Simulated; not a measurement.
# Layer-resolved density of states of Ba/Rh(100)

The density of states of Ba/Rh(100), projected onto the atoms of each layer (PBE, 6 × 6 k-points in the plane). Symbols along the top name the layers, the dashed line is the Fermi level. The brightest or darkest 1 % of values share one colour.

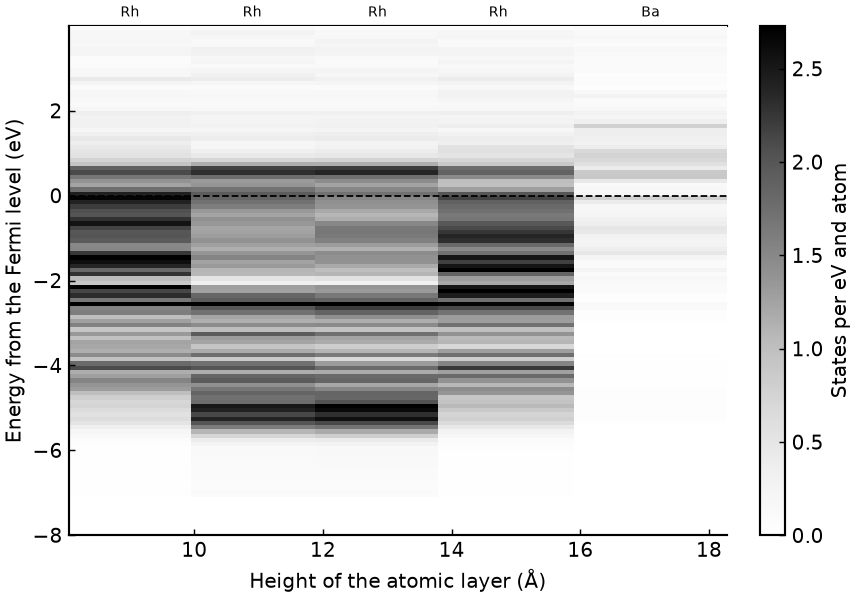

The filled Ba states in this window gather around −1.0 eV: 56 % of them lie within 0.75 eV of it. Within 1 eV of the Fermi level the Rh layer at 9.0 Å has the most states, 1.86 per eV and atom, and the Ba layer at 17.1 Å (one atom a cell, where full layers have four) the fewest, 0.45. There is one Ba atom to 28.9 Å² of surface. Ba sits on the upper face alone, in hollows; whether it would rather sit elsewhere isn't told here. The lower face is bare.

Values given without a source come from calculations.

The run (relaxation of atoms and DOS, PBE, BaRh16, 17 atoms, k-mesh 6×6×1, cutoff 420 eV) took 7.6 min on 4 threads of Arm Neoverse V1, shared host.
